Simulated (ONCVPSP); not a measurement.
# Re, ONCV: a sweep of the dvloc0

One potential is built and tested. Then the dvloc0 is changed, to learn what it costs or gains.

Program: ONCVPSP 4.0.1. Reference atom: BLYP, scalar-relativistic, spherical and spin-unpolarised. All values are calculated.

## 1. The design

Typed settings, in words:

```json
{
  "element": "rhenium (Re, Z = 75)",
  "type": "optimised norm-conserving Vanderbilt (ONCV)",
  "frozen core": "[Kr] 4d10 4f14",
  "valence charge": "15",
  "reference configuration": "5s2 5p6 5d5.5 6s1.5",
  "partial waves": "5s+6s: rc 1.95 bohr, ncon 3, nbas 6, qcut 6.1 1/bohr, 3 projectors, debl 2.7 Ha; 5p: rc 1.70 bohr, ncon 3, nbas 6, qcut 9.9 1/bohr, 1 projector; 5d: rc 2.65 bohr, ncon 4, nbas 7, qcut 5.3 1/bohr, 3 projectors, debl 1.3 Ha",
  "local potential": "polynomial inside 1.10 bohr (lpopt 5, dvloc0 -0.5 Ha)",
  "core correction": "not asked for"
}
```

## 2. The first potential

File Re.dat:

```
# ATOM AND REFERENCE CONFIGURATION
# atsym  z   nc   nv     iexc    psfile
  Re 75.00   10    4  -106131      upf
#
#   n    l    f
    1    0    2.00
    2    0    2.00
    2    1    6.00
    3    0    2.00
    3    1    6.00
    3    2   10.00
    4    0    2.00
    4    1    6.00
    4    2   10.00
    4    3   14.00
    5    0    2.00
    5    1    6.00
    5    2    5.50
    6    0    1.50
#
# PSEUDOPOTENTIAL AND OPTIMIZATION
# lmax
    2
#
#   l,   rc,      ep,       ncon, nbas, qcut
    0    1.95    0.00    3    6    6.10
    1    1.70    0.00    3    6    9.90
    2    2.65    0.00    4    7    5.30
#
# LOCAL POTENTIAL
# lloc, lpopt,  rc(5),   dvloc0
    4    5    1.10   -0.50
#
# VANDERBILT-KLEINMAN-BYLANDER PROJECTORs
# l, nproj, debl
    0    3    2.70
    1    1    2.70
    2    3    1.30
#
# MODEL CORE CHARGE
# icmod, fcfact, rcfact
    0    0.00    0.00
#
# LOG DERIVATIVE ANALYSIS
# epsh1, epsh2, depsh
   -5.00    5.00    0.04
#
# OUTPUT GRID
# rlmax, drl
    6.00    0.01
#
# TEST CONFIGURATIONS
# ncnf
    4
# nvcnf
#   n    l    f
    4
    5    0    2.00
    5    1    6.00
    5    2    5.00
    6    0    2.00
#
    4
    5    0    2.00
    5    1    6.00
    5    2    5.00
    6    0    1.00
#
    4
    5    0    2.00
    5    1    6.00
    5    2    5.00
    6    0    0.00
#
    4
    5    0    2.00
    5    1    6.00
    5    2    5.00
    6    0    1.50
#
```

Run with:

```console
$ oncvpsp.x < Re.dat > Re.out
```

What the program wrote to Re.out (without the consistency checks and plot data):

```text
ONCVPSP  (Optimized Norm-Conservinng Vanderbilt PSeudopotential)
scalar-relativistic version 4.0.1

#   n    l    f        energy (Ha)
    1    0    2.00    -2.6339617E+03
    2    0    2.00    -4.5663850E+02
    2    1    6.00    -3.9846613E+02
    3    0    2.00    -1.0567562E+02
    3    1    6.00    -8.8527049E+01
    3    2   10.00    -6.9096961E+01
    4    0    2.00    -2.2006636E+01
    4    1    6.00    -1.6382747E+01
    4    2   10.00    -9.3312851E+00
    4    3   14.00    -1.5053179E+00
    5    0    2.00    -3.0876947E+00
    5    1    6.00    -1.6838195E+00
    5    2    5.50    -1.6627963E-01
    6    0    1.50    -2.0327200E-01

Reference configufation results
  iterations    28
  all-electron total energy (Ha)   -1.66931762D+04

Begin loop to  construct optimized pseudo wave functions
and semi-local pseudopoentials for all angular momenta

   Wellstate for l =  0  n =  8
     eigenvalue =   2.4967
     asymptotic potential =   2.9967
     half-point radius =  3.9701

Calculating optimized projector #   1

 for l=   0

    Fraction of norm inside rc  0.985640
    Optimizing pswf for qcut=   6.10 a_B^-1,  ecut=  18.61 Ha
    Residual kinetic energy error=  2.94D-06 Ha

    Energy error per electron        Cutoff
         Ha          eV             Ha
         0.01000     0.27211        5.16
         0.00100     0.02721        9.14
         0.00010     0.00272       13.97
         0.00001     0.00027       16.78

Calculating optimized projector #   2

 for l=   0

    Fraction of norm inside rc  0.119821
    Optimizing pswf for qcut=   6.10 a_B^-1,  ecut=  18.61 Ha
    Residual kinetic energy error=  6.40D-06 Ha

    Energy error per electron        Cutoff
         Ha          eV             Ha
         0.01000     0.27211        4.41
         0.00100     0.02721       10.94
         0.00010     0.00272       15.15
         0.00001     0.00027       18.05

Calculating optimized projector #   3

 for l=   0

    Fraction of norm inside rc  0.118961
    Optimizing pswf for qcut=   6.10 a_B^-1,  ecut=  18.61 Ha
    Residual kinetic energy error=  1.10D-04 Ha

    Energy error per electron        Cutoff
         Ha          eV             Ha
         0.01000     0.27211        9.10
         0.00100     0.02721       15.24
         0.00010     0.00272       19.30
         0.00001     0.00027       37.26

Calculating optimized projector #   1

 for l=   1

    Fraction of norm inside rc  0.880284
    Optimizing pswf for qcut=   9.90 a_B^-1,  ecut=  48.99 Ha
    Residual kinetic energy error=  8.47D-08 Ha

    Energy error per electron        Cutoff
         Ha          eV             Ha
         0.01000     0.27211       16.82
         0.00100     0.02721       25.27
         0.00010     0.00272       30.90
         0.00001     0.00027       35.07

   Wellstate for l =  2  n =  7
     eigenvalue =   1.1337
     asymptotic potential =   1.6337
     half-point radius =  5.4513

   Wellstate for l =  2  n =  8
     eigenvalue =   2.4337
     asymptotic potential =   2.9337
     half-point radius =  5.0013

Calculating optimized projector #   1

 for l=   2

    Fraction of norm inside rc  0.809017
    Optimizing pswf for qcut=   5.30 a_B^-1,  ecut=  14.06 Ha
    Residual kinetic energy error=  1.32D-05 Ha

    Energy error per electron        Cutoff
         Ha          eV             Ha
         0.01000     0.27211        8.79
         0.00100     0.02721       10.94
         0.00010     0.00272       12.73
         0.00001     0.00027       14.99

Calculating optimized projector #   2

 for l=   2

    Fraction of norm inside rc  0.175698
    Optimizing pswf for qcut=   5.30 a_B^-1,  ecut=  14.06 Ha
    Residual kinetic energy error=  6.72D-05 Ha

    Energy error per electron        Cutoff
         Ha          eV             Ha
         0.01000     0.27211        9.17
         0.00100     0.02721       11.65
         0.00010     0.00272       13.92
         0.00001     0.00027       25.19

Calculating optimized projector #   3

 for l=   2

    Fraction of norm inside rc  0.193717
    Optimizing pswf for qcut=   5.30 a_B^-1,  ecut=  14.06 Ha
    Residual kinetic energy error=  3.71D-04 Ha

    Energy error per electron        Cutoff
         Ha          eV             Ha
         0.01000     0.27211       10.72
         0.00100     0.02721       13.11
         0.00010     0.00272       15.99
         0.00001     0.00027       24.51

Construct Vanderbilt / Kleinmman-Bylander projectors

B matrix Hermiticity error, ll=   0
   1   2    4.0046E-04
   1   3    8.1356E-04
   2   3   -1.5497E-04

  Orthonormal projector coefficients  1.5776E+01  3.9871E+00  4.8325E-01

B matrix Hermiticity error, ll=   2
   1   2   -9.9898E-05
   1   3    1.7231E-04
   2   3    8.2166E-05

  Orthonormal projector coefficients  5.5982E+00 -1.0037E+00 -5.9171E-01

Pseudoatom total energy  -78.856152

Diagnostic tests using Vanderbilt-Kleinman-Bylander pseudopotentials
  1 or more projectors used as specified by nproj input data

   l    rcore       rmatch      e in        delta e   norm test  slope test

   0   1.9501148   2.0093245  -3.0876947   0.0000044   1.0002571   1.0002349
   0   1.9501148   2.0093245  -0.2032720   0.0000063   1.0000480   0.9999982
   0   1.9501148   2.0093245   2.4967280   0.0000243   1.0003305   1.0003305

   1   1.7096397   1.7615481  -1.6838195  -0.0000060   0.9999946   1.0000007

   2   2.6616759   2.7424902  -0.1662796  -0.0000008   1.0000686   1.0000718
   2   2.6616759   2.7424902   1.1337204   0.0000106   1.0001497   1.0001497
   2   2.6616759   2.7424902   2.4337204   0.0000068   1.0002123   1.0002123

 Testing for bound ghosts
   n   l    E NL Schr. Eq   E Basis Diag.   E Cutoff

   1   0       -3.087690       -3.087687     50.39
   2   0       -0.203266       -0.183341     50.39

   2   1       -1.683826       -1.683742     34.32

   3   2       -0.166280       -0.166027     48.71

 Testing for highly-localized positive-energy ghosts
       l    <radius>/rc     E Basis Diag.   E Cutoff

       0        0.239613        5.821773     50.39  WARNING - GHOST(+)

Test configuration 0

   n   l     f        eae           eps        diff
   1   0  2.0000-2633.96172661
   2   0  2.0000 -456.63850222
   2   1  6.0000 -398.46613044
   3   0  2.0000 -105.67562246
   3   1  6.0000  -88.52704914
   3   2 10.0000  -69.09696124
   4   0  2.0000  -22.00663611
   4   1  6.0000  -16.38274662
   4   2 10.0000   -9.33128515
   4   3 14.0000   -1.50531793
   5   0  2.0000   -3.08769473   -3.08769029    4.44D-06
   5   1  6.0000   -1.68381953   -1.68382556   -6.03D-06
   5   2  5.5000   -0.16627963   -0.16628041   -7.76D-07
   6   0  1.5000   -0.20327200   -0.20326569    6.30D-06

    Total energies and differences
      AE_ref= -1.66931762D+04  AE_tst= -1.66931762D+04  dif=  0.00D+00
      PS_ref= -7.88561524D+01  PS_tst= -7.88561524D+01  dif=  1.56D-13
      PSP excitation error= -1.56D-13

Test configuration 1

   n   l     f        eae           eps        diff
   1   0  2.0000-2634.00181450
   2   0  2.0000 -456.68049047
   2   1  6.0000 -398.50806431
   3   0  2.0000 -105.71710127
   3   1  6.0000  -88.56852602
   3   2 10.0000  -69.13861534
   4   0  2.0000  -22.04800740
   4   1  6.0000  -16.42416255
   4   2 10.0000   -9.37281475
   4   3 14.0000   -1.54675434
   5   0  2.0000   -3.12803799   -3.12621677    1.82D-03
   5   1  6.0000   -1.72150820   -1.72060993    8.98D-04
   5   2  5.0000   -0.19184997   -0.19139444    4.56D-04
   6   0  2.0000   -0.21465371   -0.21479328   -1.40D-04

    Total energies and differences
      AE_ref= -1.66931762D+04  AE_tst= -1.66931912D+04  dif= -1.49D-02
      PS_ref= -7.88561524D+01  PS_tst= -7.88713014D+01  dif= -1.51D-02
      PSP excitation error=  2.12D-04

Test configuration 2

   n   l     f        eae           eps        diff
   1   0  2.0000-2634.29056839
   2   0  2.0000 -456.96718912
   2   1  6.0000 -398.79482343
   3   0  2.0000 -106.00403342
   3   1  6.0000  -88.85546134
   3   2 10.0000  -69.42540728
   4   0  2.0000  -22.33508769
   4   1  6.0000  -16.71121494
   4   2 10.0000   -9.65976290
   4   3 14.0000   -1.83364437
   5   0  2.0000   -3.41507598   -3.41541131   -3.35D-04
   5   1  6.0000   -2.00915176   -2.00933490   -1.83D-04
   5   2  5.0000   -0.47145803   -0.47116547    2.93D-04
   6   0  1.0000   -0.46599011   -0.46605825   -6.81D-05

    Total energies and differences
      AE_ref= -1.66931762D+04  AE_tst= -1.66928534D+04  dif=  3.23D-01
      PS_ref= -7.88561524D+01  PS_tst= -7.85333413D+01  dif=  3.23D-01
      PSP excitation error= -8.72D-06

Test configuration 3

   n   l     f        eae           eps        diff
   1   0  2.0000-2634.62112412
   2   0  2.0000 -457.29498917
   2   1  6.0000 -399.12271668
   3   0  2.0000 -106.33178365
   3   1  6.0000  -89.18321741
   3   2 10.0000  -69.75302434
   4   0  2.0000  -22.66292100
   4   1  6.0000  -17.03901113
   4   2 10.0000   -9.98741561
   4   3 14.0000   -2.16106753
   5   0  2.0000   -3.74177021   -3.74531807   -3.55D-03
   5   1  6.0000   -2.33549271   -2.33740716   -1.91D-03
   5   2  5.0000   -0.78490453   -0.78488629    1.82D-05

    Total energies and differences
      AE_ref= -1.66931762D+04  AE_tst= -1.66922511D+04  dif=  9.25D-01
      PS_ref= -7.88561524D+01  PS_tst= -7.79307244D+01  dif=  9.25D-01
      PSP excitation error= -3.04D-04

Test configuration 4

   n   l     f        eae           eps        diff
   1   0  2.0000-2634.14041243
   2   0  2.0000 -456.81814647
   2   1  6.0000 -398.64574669
   3   0  2.0000 -105.85490398
   3   1  6.0000  -88.70633000
   3   2 10.0000  -69.27634781
   4   0  2.0000  -22.18589062
   4   1  6.0000  -16.56203297
   4   2 10.0000   -9.51063788
   4   3 14.0000   -1.68456753
   5   0  2.0000   -3.26602027   -3.26515108    8.69D-04
   5   1  6.0000   -1.85989452   -1.85946335    4.31D-04
   5   2  5.0000   -0.32685629   -0.32647136    3.85D-04
   6   0  1.5000   -0.33664060   -0.33673158   -9.10D-05

    Total energies and differences
      AE_ref= -1.66931762D+04  AE_tst= -1.66930537D+04  dif=  1.22D-01
      PS_ref= -7.88561524D+01  PS_tst= -7.87337569D+01  dif=  1.22D-01
      PSP excitation error=  1.02D-04
```

Wall time 4.9 s (1 thread, shared host).

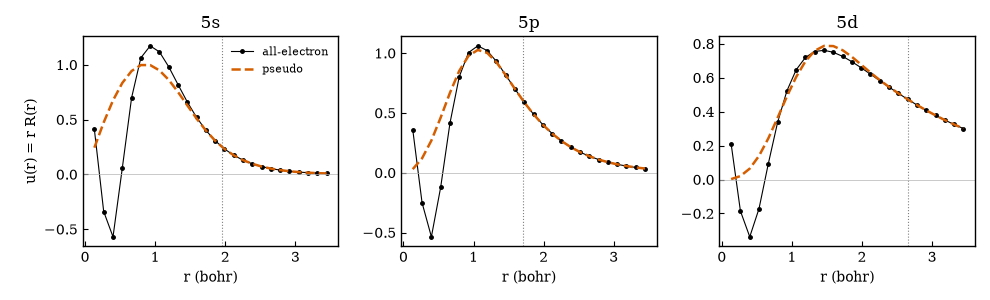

Bound waves of the atom and their pseudo partners (5s, 5p, 5d), with the matching radii dotted. The curves join 26 sampled radii, too few to resolve the innermost nodes.

## 3. Transferability, from the output's test configurations

Energies count from the reference configuration 5s2 5p6 5d5.5 6s1.5; the error is all-electron less pseudo.

| valence configuration | charge | ΔE all-electron (eV) | error AE − PS (meV) |
| --- | --- | --- | --- |
| 5s2 5p6 5d5 6s2 | 0 | -0.406 | +5.8 |
| 5s2 5p6 5d5 6s1 | +1 | 8.784 | -0.2 |
| 5s2 5p6 5d5 6s0 | +2 | 25.174 | -8.3 |
| 5s2 5p6 5d5 6s1.5 | +0.5 | 3.333 | +2.8 |

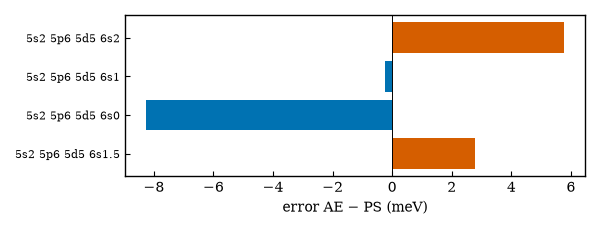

Error of the potential in each test configuration.

## 4. Logarithmic derivatives

Taken from the files of the generation run. The phase is arctan(r·R′/R) of the radial function R, unwrapped, with energies in Ha. A pole is an energy at which the radial function vanishes at the test radius. The pseudo phase is shifted by a multiple of π to meet the all-electron one at the reference energy. Levels narrower than the energy grid can be missing from the poles. The last column is the largest difference on the grid between −0.5 and +0.5 Ha.

```tsv
channel	radius (bohr)	reference (Ha)	poles AE	poles PS	window around the reference with phases within 0.05 rad (Ha)	largest difference near zero (rad)
s	1.97	-0.20	-2.96, 3.65	-2.96, 3.65	the whole range	0.000
p	1.73	-1.68	-0.97	-0.99, 3.68	below 0.5	0.033
d	2.69	-0.17	0.08, 3.07	0.08, 3.07	below 4.8	0.000
```

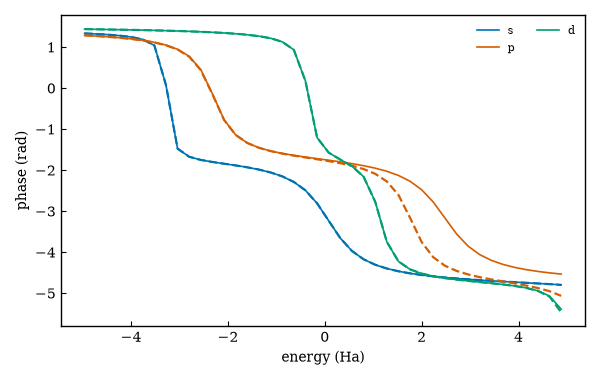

Phases by channel: all-electron solid, pseudo dashed.

(Continued in part 2 of 3.)
